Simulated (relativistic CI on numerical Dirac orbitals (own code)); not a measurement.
Relativistic CI calculation for Rh³⁺

System: Rh³⁺.
Method: Dirac-Coulomb-Breit CI, KLI orbitals optimised for each configuration, model QED (radiative potential, 1s self-energy scaled to tabulated hydrogen-like ionisation energies), valence Slater integrals scaled by 0.7, multiplet model of photoemission in the sudden approximation in a parametric crystal field (relativistic CI on numerical Dirac orbitals, in-house).

## Input
```
atom Rh  Z=45  charge=3  electrons=42
nucleus A=103  rms_radius_fm=4.4945
hamiltonian dirac-coulomb  breit=on  qed=on  c_scale=1
orbitals kli  potential=per-configuration
slater_scale 0.7
correlation none
mixing on
configurations
  [Kr] 4d6
  [Kr] 4d5
end
photoemission 4d valence T=80 lorentz=0.3 gauss=0.5
crystal_field D4h 10Dq=23150 Ds=600 Dt=760
```

Hardware: 1 CPU thread, shared host.

The program writes its results to a structured record and prints no log; tables and figures of this report are taken from that record.

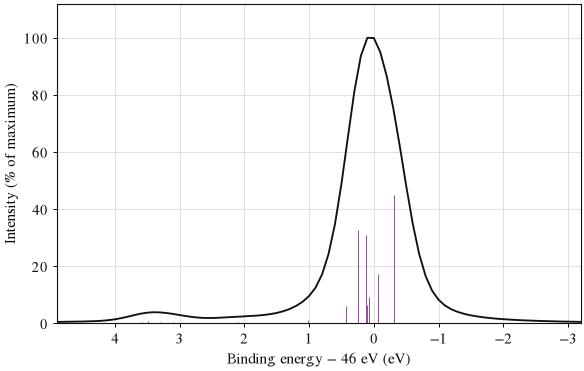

*4d valence photoemission of Rh³⁺, [Kr] 4d⁶, in a field of D4h symmetry with 10Dq = 23,150, Ds = 600, Dt = 760 cm⁻¹. Sticks are the strongest transitions, on a scale of their own. Multiplet model: relativistic Dirac–Coulomb–Breit theory, one configuration a step, Slater integrals scaled by 0.7, 80 K, Voigt broadening (Lorentzian 0.3 eV, Gaussian 0.5 eV full widths), computed with a radial Dirac CI code.*

The main maxima lie at 46.1 eV (100), heights in % of the largest; the centroid is at 46.2 eV. The ground state has S = 0.14.

## Summary

- outcome: converged

## Remarks

Caveats: free-ion energies without screening by ligands, so binding energies differ from solids by tens of eV.
